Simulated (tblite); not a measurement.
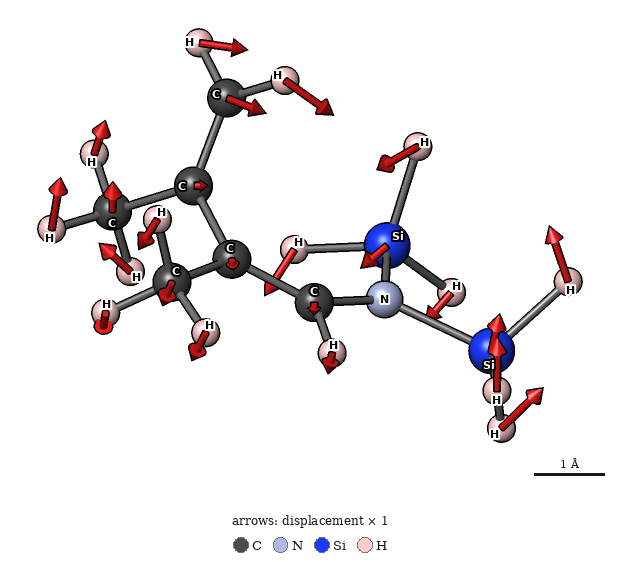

This is a relaxation of C₆H₁₅NSi₂. The starting structure is drawn; red arrows show the displacements, at their true length. The two geometries are superimposed by the best rigid fit.

Style: ball-and-stick. Shown from a free direction.

Theory: GFN2-xTB geometry optimisation, gas phase in tblite. 

Which element moves most?

Answer. Hydrogen: up to 0.99 Å, against 0.64 Å for silicon.

What did the optimiser do to the structure, and how much energy did it gain?

Answer. Over 151 geometry steps the energy falls by 10.0 kcal/mol. An H atom moves most after the best rigid fit: 0.99 Å. Largest moves by element: H 0.99 Å, Si 0.64 Å, C 0.63 Å, N 0.04 Å. Near-neighbour distances that change, for instance: H–Si 1.499 → 1.463 Å, N–Si 1.720 → 1.744 Å, C–C 1.350 → 1.330 Å, C–H 1.106 → 1.087 Å. Among the angles between lasting bonds that change: Si–N–Si 105.3° → 120.2°, C–N–Si 130.4° → 121.4°, N–Si–H 112.9° → 105.3°. Among other motions, groups turn about C–N by about 30°, C–C by about 30°.

The GFN2-xTB geometry optimisation behind this (24 atoms in its input) took 2.9 s on one thread of Arm Neoverse N1, with a peak memory of 0.18 GiB. The host was shared, so the time is rough.
